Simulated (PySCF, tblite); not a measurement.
# C₄H₆OSi: diradical character

What do calculations give for the diradical character of C₄H₆OSi (`C=C[Si]C(C)=O`)?

Programs: tblite 0.8.0 and PySCF 2.14.0, with routines of our own; each step states its level. All values are computed. Atoms count from 0.

## 1. The system as given

12 atoms, charge 0, high-spin multiplicity 3; geometry from: distance geometry.

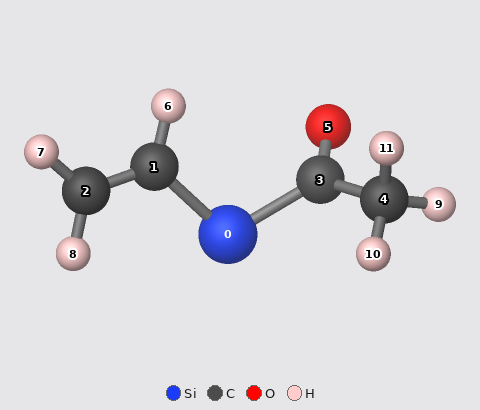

The starting geometry (silicon blue, carbon dark grey, oxygen red, hydrogen pink).

## 2. Geometry optimisation with GFN2-xTB, multiplicity 3

What the job is given:

```
{"job": {"kind": "relax", "method": "GFN2-xTB"}, "charge": 0, "multiplicity": 3}
Si     0.479100    -0.566200    -0.876400
C      1.600700     0.095700     0.435100
C      2.734100     0.680300     0.135800
C     -1.138700    -0.862200    -0.028000
C     -2.337700     0.005100    -0.299700
O     -1.207800    -1.785300     0.762700
H      1.313500    -0.003000     1.462700
H      3.417600     1.081600     0.894300
H      3.005400     0.768500    -0.931300
H     -3.183800    -0.679800    -0.514800
H     -2.185000     0.696900    -1.151100
H     -2.497500     0.568300     0.655000
```

Command:

```sh
OMP_NUM_THREADS=1 python exch_run.py task.json out
```

This one command runs all jobs of the session in turn.

Output:

```text
step      E/eV     max force
  0    -468.70915    2.121
  1    -468.82260    1.430
  2    -468.88349    0.548
  3    -468.91985    0.631
  4    -468.95376    0.603
  5    -468.97951    0.401
  6    -468.99196    0.267
  7    -469.00402    0.434
  8    -469.01964    0.512
  9    -469.03392    0.354
 10    -469.04177    0.195
 11    -469.04626    0.180
 12    -469.05123    0.238
 13    -469.05756    0.261
 14    -469.06426    0.255
 15    -469.07103    0.248
 16    -469.07924    0.315
 17    -469.09027    0.492
 18    -469.10449    0.527
 19    -469.11973    0.356
 20    -469.13201    0.277
 21    -469.14141    0.252
 22    -469.15145    0.380
 23    -469.16358    0.363
 24    -469.17614    0.358
 25    -469.18938    0.306
 26    -469.20246    0.293
 27    -469.21585    0.313
 28    -469.23135    0.342
 29    -469.24623    0.356
 30    -469.24898    0.642
 31    -469.26665    0.229
 32    -469.27214    0.190
 33    -469.28252    0.264
 34    -469.28780    0.211
 35    -469.29418    0.223
 36    -469.29774    0.195
 37    -469.30071    0.182
 38    -469.30586    0.199
 39    -469.31134    0.217
 40    -469.31475    0.116
 41    -469.31662    0.103
 42    -469.31851    0.134
 43    -469.32091    0.205
 44    -469.32371    0.206
 45    -469.32599    0.101
 46    -469.32688    0.080
 47    -469.32734    0.059
 48    -469.32770    0.049
 49    -469.32801    0.053
 50    -469.32820    0.034
 51    -469.32836    0.031
 52    -469.32850    0.031
 53    -469.32865    0.029
 54    -469.32877    0.022
 55    -469.32885    0.021
 56    -469.32889    0.017
```

The steps of the relaxation: (not every step is listed)

```csv
step,energy from step 0 (eV),largest force (eV/Å)
0,0.0000,2.1210
1,-0.1135,1.4298
2,-0.1743,0.5482
3,-0.2107,0.6312
4,-0.2446,0.6025
5,-0.2704,0.4013
6,-0.2828,0.2675
7,-0.2949,0.4342
8,-0.3105,0.5123
12,-0.3421,0.2385
16,-0.3701,0.3152
20,-0.4229,0.2773
24,-0.4670,0.3581
28,-0.5222,0.3418
32,-0.5630,0.1901
36,-0.5886,0.1945
40,-0.6056,0.1156
44,-0.6146,0.2056
48,-0.6185,0.0487
51,-0.6192,0.0312
52,-0.6193,0.0311
53,-0.6195,0.0286
54,-0.6196,0.0224
55,-0.6197,0.0210
56,-0.6197,0.0166
```

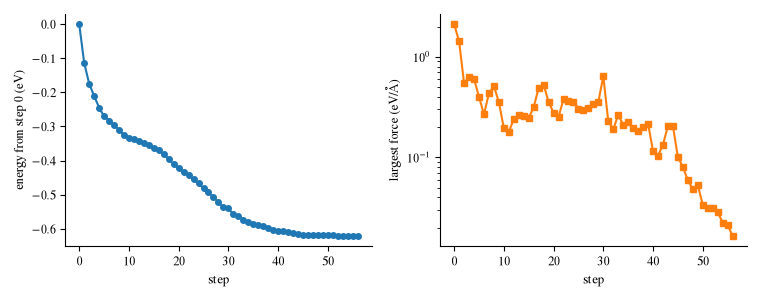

Energy and largest force along the relaxation.

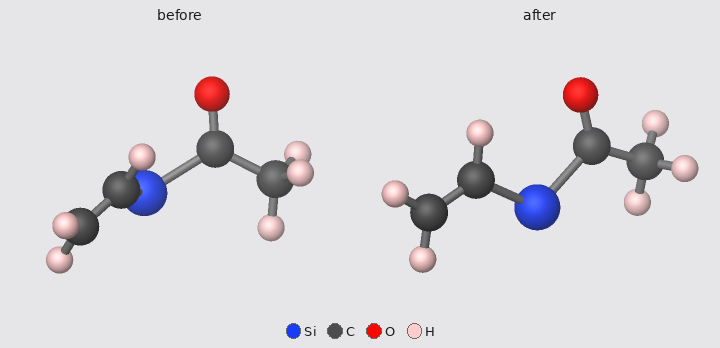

The geometry before (left) and after (right).

Close pairs (by a distance rule), those that changed most:

```
  bond  before (Å)  after (Å)  change (Å)
Si0–C3       1.851      1.889      +0.038
C4–H11       1.120      1.090      -0.030
 C2–H8       1.105      1.078      -0.027
 C1–C2       1.310      1.333      +0.023
 C4–H9       1.110      1.089      -0.021
C4–H10       1.108      1.087      -0.021
 C2–H7       1.097      1.078      -0.019
Si0–C1       1.848      1.865      +0.017
```

The end geometry stands in the next job.

## 3. Geometry optimisation at PBE0-D3(BJ)/def2-SVP, multiplicity 3

What the job is given:

```
{"job": {"kind": "geom", "xc": "PBE0", "basis": "def2-SVP", "d3": "d3bj", "grid": 1, "mult": 3}, "charge": 0, "multiplicity": 3}
Si     0.236896     0.506759    -0.480768
C      1.809368     0.132241     0.450379
C      3.025406     0.572154     0.127864
C     -1.270638    -0.431200     0.163712
C     -2.625925    -0.195052    -0.441851
O     -1.059423    -1.210047     1.087436
H      1.696363    -0.495654     1.327523
H      3.894919     0.319204     0.712967
H      3.200521     1.197844    -0.732196
H     -3.203464    -1.117482    -0.419486
H     -2.544450     0.174626    -1.460343
H     -3.157276     0.545134     0.157009
```

Output:

```text
step   0  E = -519.99364960  max force = 0.016202
step   1  E = -519.99523936  max force = 0.006908
step   2  E = -519.99543415  max force = 0.002129
step   3  E = -519.99549367  max force = 0.000566
step   4  E = -519.99550249  max force = 0.000681
step   5  E = -519.99551114  max force = 0.000298
optimisation converged
```

It took 97 s on 1 thread of Intel Xeon at 2.70GHz, shared host; peak memory 0.48 GiB.

Relaxation path:

```
step  energy from step 0 (eV)  largest force component (eV/Å)
   0                   0.0000                          0.8331
   1                  -0.0433                          0.3552
   2                  -0.0486                          0.1095
   3                  -0.0502                          0.0291
   4                  -0.0504                          0.0350
   5                  -0.0507                          0.0153
```

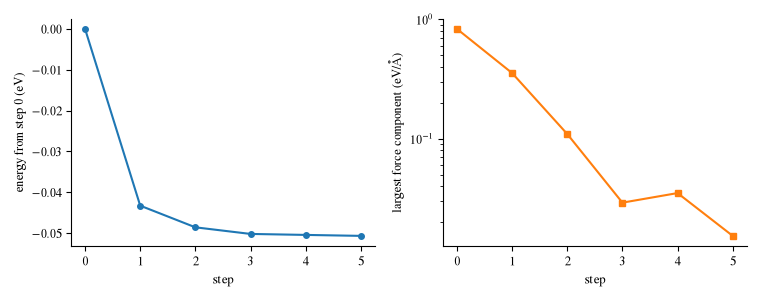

Energy and force, step by step.

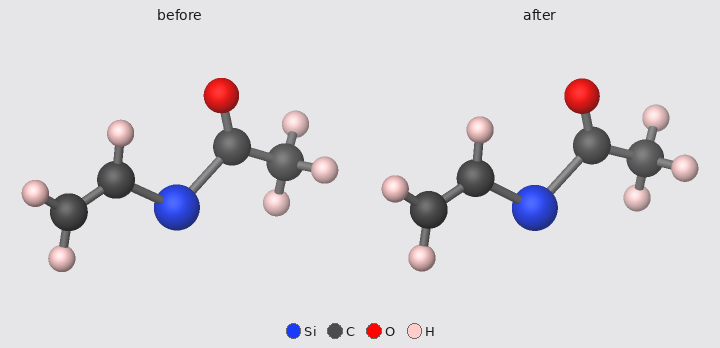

Before and after, at one scale.

Distances of close pairs at the start and the end, largest changes first:

```csv
bond,before (Å),after (Å),change (Å)
Si0–C3,1.889,1.926,+0.037
Si0–C1,1.865,1.847,-0.018
C2–H8,1.078,1.095,+0.017
C2–H7,1.078,1.095,+0.017
C3–O5,1.227,1.212,-0.015
C1–H6,1.085,1.099,+0.014
C1–C2,1.333,1.347,+0.014
C4–H11,1.090,1.103,+0.012
```

The next job starts from the end point, and lists it.

```
                       at the end point  value
point group (found at 0.08 Å tolerance)     C1
                      dipole moment (D)    n/a
                                   ⟨S²⟩  2.019
```

## 4. Geometry optimisation at PBE0-D3(BJ)/def2-SVP, multiplicity 1 (broken symmetry allowed)

What the job is given:

```
{"job": {"kind": "geom", "xc": "PBE0", "basis": "def2-SVP", "d3": "d3bj", "grid": 1, "mult": 1, "from_first": true, "bs": true}, "charge": 0, "multiplicity": 1}
Si     0.267987     0.523583    -0.559619
C      1.796109     0.113894     0.394221
C      3.032646     0.583898     0.141930
C     -1.260353    -0.400035     0.161185
C     -2.633244    -0.216758    -0.422601
O     -1.033864    -1.110443     1.116134
H      1.650307    -0.581727     1.231935
H      3.893135     0.289765     0.751649
H      3.238081     1.278808    -0.679507
H     -3.204513    -1.151875    -0.328868
H     -2.587046     0.107821    -1.470993
H     -3.156949     0.561596     0.156780
```

Output:

```text
step   0  E = -519.99938686  max force = 0.029085
step   1  E = -520.00636245  max force = 0.012218
step   2  E = -520.00847895  max force = 0.008582
step   3  E = -520.00896760  max force = 0.003399
step   4  E = -520.00911770  max force = 0.001113
step   5  E = -520.00925431  max force = 0.003070
step   6  E = -520.00980872  max force = 0.010273
step   7  E = -520.01021242  max force = 0.021941
step   8  E = -520.01159991  max force = 0.015766
step   9  E = -520.01642732  max force = 0.009560
step  10  E = -520.01881025  max force = 0.020015
step  11  E = -520.01719165  max force = 0.021114
step  12  E = -520.01889218  max force = 0.010619
step  13  E = -520.02117542  max force = 0.004410
step  14  E = -520.02189744  max force = 0.004036
step  15  E = -520.02253810  max force = 0.004032
step  16  E = -520.02273313  max force = 0.002110
step  17  E = -520.02280456  max force = 0.000639
step  18  E = -520.02282515  max force = 0.000441
step  19  E = -520.02284675  max force = 0.000878
step  20  E = -520.02286398  max force = 0.000974
step  21  E = -520.02287504  max force = 0.000569
step  22  E = -520.02287816  max force = 0.000154
optimisation converged
```

Wall time 4.7 min (1 thread of Intel Xeon at 2.70GHz, shared host); peak memory 0.48 GiB.

Step by step: (the energy doesn't fall at every step)

```
step  energy from step 0 (eV)  largest force component (eV/Å)
   0                   0.0000                          1.4956
   1                  -0.1898                          0.6283
   2                  -0.2474                          0.4413
   3                  -0.2607                          0.1748
   4                  -0.2648                          0.0572
   5                  -0.2685                          0.1579
   6                  -0.2836                          0.5283
   7                  -0.2946                          1.1283
   8                  -0.3323                          0.8107
   9                  -0.4637                          0.4916
  10                  -0.5285                          1.0292
  11                  -0.4845                          1.0857
  12                  -0.5308                          0.5461
  13                  -0.5929                          0.2268
  14                  -0.6125                          0.2075
  15                  -0.6300                          0.2073
  16                  -0.6353                          0.1085
  17                  -0.6372                          0.0329
  18                  -0.6378                          0.0227
  19                  -0.6384                          0.0451
  20                  -0.6388                          0.0501
  21                  -0.6391                          0.0293
  22                  -0.6392                          0.0079
```

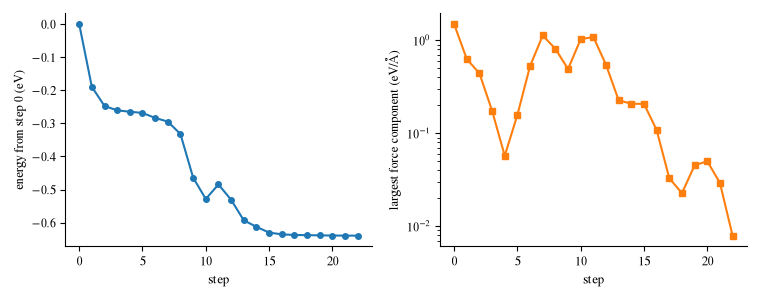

Energy and largest force along the relaxation.

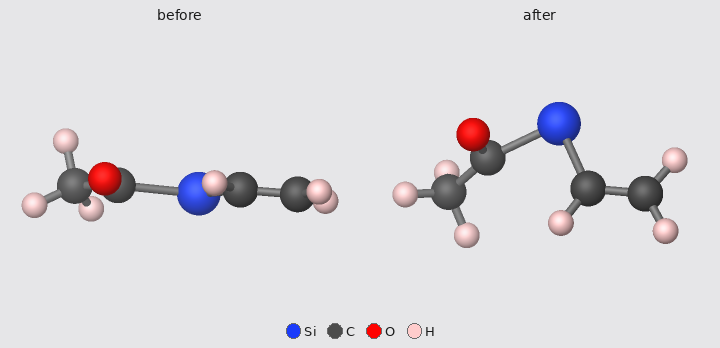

Before and after, at one scale.

Close pairs (by a distance rule), those that changed most:

| bond | before (Å) | after (Å) | change (Å) |
| --- | --- | --- | --- |
| Si0–C1 | 1.847 | 1.897 | +0.050 |
| Si0–C3 | 1.926 | 1.891 | -0.035 |
| C3–O5 | 1.212 | 1.239 | +0.027 |
| C3–C4 | 1.503 | 1.478 | -0.025 |
| C1–C2 | 1.347 | 1.342 | -0.005 |
| C4–H10 | 1.098 | 1.102 | +0.003 |
| C2–H8 | 1.095 | 1.098 | +0.003 |
| C2–H7 | 1.095 | 1.096 | +0.002 |

Final coordinates:

```xyz
12
charge 0, multiplicity 1
Si    0.2041    1.1989    0.9368
C     1.5145   -0.0482    0.3648
C     2.7576    0.3959    0.1242
C    -1.2757    0.1558    0.3920
C    -2.2881   -0.3105   -0.5785
O    -1.2034   -0.2503    1.5600
H     1.2990   -1.1110    0.1830
H     3.5543   -0.2496   -0.2642
H     3.0363    1.4427    0.3037
H    -2.9590   -1.0615   -0.1355
H    -1.7736   -0.7226   -1.4610
H    -2.8638    0.5590   -0.9331
```

```csv
at the end point,value
point group (found at 0.08 Å tolerance),C1
dipole moment (D),n/a
⟨S²⟩,0.000
```

## 5. Diradical character: CASSCF and SC-NEVPT2/def2-SVP (2,2), geometry of multiplicity 3

Settings changed since step 4:

```diff
@@ -1,2 +1,2 @@
-{"job": {"kind": "geom", "xc": "PBE0", "basis": "def2-SVP", "d3": "d3bj", "grid": 1, "mult": 1, "from_first": true, "bs": true}, "charge": 0, "multiplicity": 1}
+{"job": {"kind": "cas", "basis": "def2-SVP", "active": "magnetic"}, "charge": 0, "high_spin_multiplicity": 3}
 Si     0.267987     0.523583    -0.559619
```

Level: CASSCF and SC-NEVPT2/def2-SVP spin states, gas phase.

Output:

```text
start orbitals: natural orbitals of the high-spin HF determinant (converged)
active space: 2 electrons in 2 orbitals, 25 closed; orbitals optimised for multiplicities 3 1
macro   0  E = -518.3832072050  dE =  0.000e+00  |g| = 1.900e-01
macro   1  E = -518.3917604384  dE = -8.553e-03  |g| = 7.072e-02
macro   2  E = -518.3934469888  dE = -1.687e-03  |g| = 4.644e-02
macro   3  E = -518.3937748173  dE = -3.278e-04  |g| = 2.325e-02
macro   4  E = -518.3938690597  dE = -9.424e-05  |g| = 8.753e-03
macro   5  E = -518.3938873120  dE = -1.825e-05  |g| = 3.880e-03
macro   6  E = -518.3938904275  dE = -3.115e-06  |g| = 1.657e-03
macro   7  E = -518.3938908956  dE = -4.681e-07  |g| = 6.621e-04
macro   8  E = -518.3938909564  dE = -6.079e-08  |g| = 2.112e-04
CASSCF converged, mean energy = -518.3938909564
2S+1 = 3  root 0  E(CAS) = -518.38694819  E(NEVPT2) = -519.16204066  occupations 1.000 1.000
2S+1 = 1  root 0  E(CAS) = -518.40083373  E(NEVPT2) = -519.17907924  occupations 1.882 0.118
2S+1 = 1  root 1  E(CAS) = -518.29133681  E(NEVPT2) = -519.11960528  occupations 1.004 0.996
2S+1 = 1  root 2  E(CAS) = -518.19815530  E(NEVPT2) = -519.02981840  occupations 1.882 0.118
D(spin-spin) = -0.1747 cm-1, E/D = 0.282
D(spin-orbit) = -0.4534 cm-1, D(total) = -0.2958 cm-1, E/D = 0.216
```

Wall time 8.2 s (1 thread of Intel Xeon at 2.70GHz, shared host); peak memory 0.48 GiB.

In short:

```
                   quantity           value
low less high spin (NEVPT2)  -10.7 kcal/mol
         diradical index y0            0.12
               zero-field D     -0.296 cm⁻¹
```

Mulliken spin populations of the high-spin state:

| atom | value (e) |
| --- | --- |
| Si0 | 1.82 |
| C1 | 0.01 |
| C2 | 0.05 |
| C3 | 0.04 |
| C4 | 0.01 |
| O5 | 0.05 |
| H6 | 0.01 |
| H7 | 0.00 |
| H8 | 0.00 |
| H9 | 0.00 |
| H10 | 0.00 |
| H11 | 0.00 |

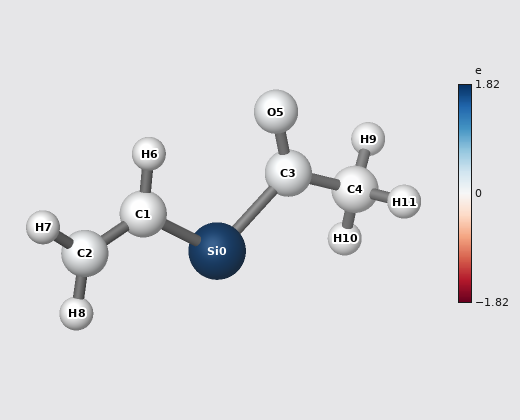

Mulliken spin populations of the high-spin state, as colours on the atoms.

## 6. Diradical character: CASSCF and SC-NEVPT2/def2-SVP (6,6), geometry of multiplicity 3

Settings changed since step 5:

```diff
@@ -1,2 +1,2 @@
-{"job": {"kind": "cas", "basis": "def2-SVP", "active": "magnetic"}, "charge": 0, "high_spin_multiplicity": 3}
+{"job": {"kind": "cas", "basis": "def2-SVP", "active": "natural", "max": 8}, "charge": 0, "high_spin_multiplicity": 3}
 Si     0.267987     0.523583    -0.559619
```

Level: CASSCF and SC-NEVPT2/def2-SVP spin states, gas phase.

Output:

```text
start orbitals: natural orbitals of the high-spin HF determinant (converged)
active space: 6 electrons in 6 orbitals, 23 closed; orbitals optimised for multiplicities 3 1
macro   0  E = -518.4469894220  dE =  0.000e+00  |g| = 2.002e-01
macro   1  E = -518.4547713115  dE = -7.782e-03  |g| = 5.842e-02
macro   2  E = -518.4555873543  dE = -8.160e-04  |g| = 1.817e-02
macro   3  E = -518.4556796525  dE = -9.230e-05  |g| = 7.359e-03
macro   4  E = -518.4556994079  dE = -1.976e-05  |g| = 3.077e-03
macro   5  E = -518.4557028740  dE = -3.466e-06  |g| = 1.360e-03
macro   6  E = -518.4557034311  dE = -5.571e-07  |g| = 5.479e-04
macro   7  E = -518.4557035647  dE = -1.336e-07  |g| = 3.457e-04
macro   8  E = -518.4557036456  dE = -8.086e-08  |g| = 2.931e-04
CASSCF converged, mean energy = -518.4557036456
2S+1 = 3  root 0  E(CAS) = -518.44789730  E(NEVPT2) = -519.16552468  occupations 1.925 1.910 1.002 1.000 0.090 0.071
2S+1 = 3  root 1  E(CAS) = -518.30631086  E(NEVPT2) = -519.03675311  occupations 1.920 1.911 1.014 1.000 0.091 0.064
2S+1 = 1  root 0  E(CAS) = -518.46350999  E(NEVPT2) = -519.18204765  occupations 1.919 1.909 1.886 0.135 0.083 0.067
2S+1 = 1  root 1  E(CAS) = -518.36409361  E(NEVPT2) = -519.12618530  occupations 1.927 1.883 1.003 0.999 0.121 0.067
2S+1 = 1  root 2  E(CAS) = -518.29401566  E(NEVPT2) = -519.02847830  occupations 1.917 1.315 1.102 1.000 0.583 0.083
D(spin-spin) = -0.1747 cm-1, E/D = 0.273
D(spin-orbit) = -0.7194 cm-1, D(total) = -0.5649 cm-1, E/D = 0.115
```

Run time: 5.2 s. Hardware: 1 thread of Intel Xeon at 2.70GHz, shared host; peak memory 0.48 GiB.

From this job:

```
                   quantity           value
low less high spin (NEVPT2)  -10.4 kcal/mol
         diradical index y0            0.14
               zero-field D     -0.565 cm⁻¹
```

## 7. Diradical character: CASSCF and SC-NEVPT2/def2-SVP (4,4), geometry of multiplicity 3

Settings changed since step 6:

```diff
@@ -1,2 +1,2 @@
-{"job": {"kind": "cas", "basis": "def2-SVP", "active": "natural", "max": 8}, "charge": 0, "high_spin_multiplicity": 3}
+{"job": {"kind": "cas", "basis": "def2-SVP", "active": "natural", "max": 4, "thr": 0.006, "orbitals": "low"}, "charge": 0, "high_spin_multiplicity": 3}
 Si     0.267987     0.523583    -0.559619
```

Method: CASSCF and SC-NEVPT2/def2-SVP spin states, gas phase.

Output:

```text
start orbitals: natural orbitals of the high-spin HF determinant (converged)
active space: 4 electrons in 4 orbitals, 24 closed; orbitals optimised for multiplicities 1
macro   0  E = -518.4117531537  dE =  0.000e+00  |g| = 3.085e-01
macro   1  E = -518.4322720158  dE = -2.052e-02  |g| = 9.605e-02
macro   2  E = -518.4365244260  dE = -4.252e-03  |g| = 8.758e-02
macro   3  E = -518.4373899573  dE = -8.655e-04  |g| = 3.937e-02
macro   4  E = -518.4375515525  dE = -1.616e-04  |g| = 1.250e-02
macro   5  E = -518.4375665048  dE = -1.495e-05  |g| = 3.172e-03
macro   6  E = -518.4375682086  dE = -1.704e-06  |g| = 1.237e-03
macro   7  E = -518.4375684494  dE = -2.407e-07  |g| = 5.340e-04
macro   8  E = -518.4375685074  dE = -5.802e-08  |g| = 2.106e-04
CASSCF converged, mean energy = -518.4375685074
2S+1 = 3  root 0  E(CAS) = -518.34339992  E(NEVPT2) = -519.12107555  occupations 1.909 1.000 1.000 0.091
2S+1 = 3  root 1  E(CAS) = -518.27226399  E(NEVPT2) = -519.02532073  occupations 1.909 1.007 1.000 0.084
2S+1 = 1  root 0  E(CAS) = -518.43756851  E(NEVPT2) = -519.18111629  occupations 1.911 1.904 0.108 0.077
2S+1 = 1  root 1  E(CAS) = -518.22115716  E(NEVPT2) = -519.04504978  occupations 1.795 1.000 0.991 0.214
2S+1 = 1  root 2  E(CAS) = -518.14465352  E(NEVPT2) = -519.01335923  occupations 1.689 1.002 0.998 0.311
D(spin-spin) = -0.3562 cm-1, E/D = 0.043
D(spin-orbit) = -0.1888 cm-1, D(total) = -0.2617 cm-1, E/D = 0.303
```

Run time: 4.6 s. Hardware: 1 thread of Intel Xeon at 2.70GHz, shared host; peak memory 0.48 GiB.

J and the spin gap of this run are not to be taken as properties: the orbitals were optimised for multiplicity 1 alone, so the other state lies too high.

[end of part 1 of 4]
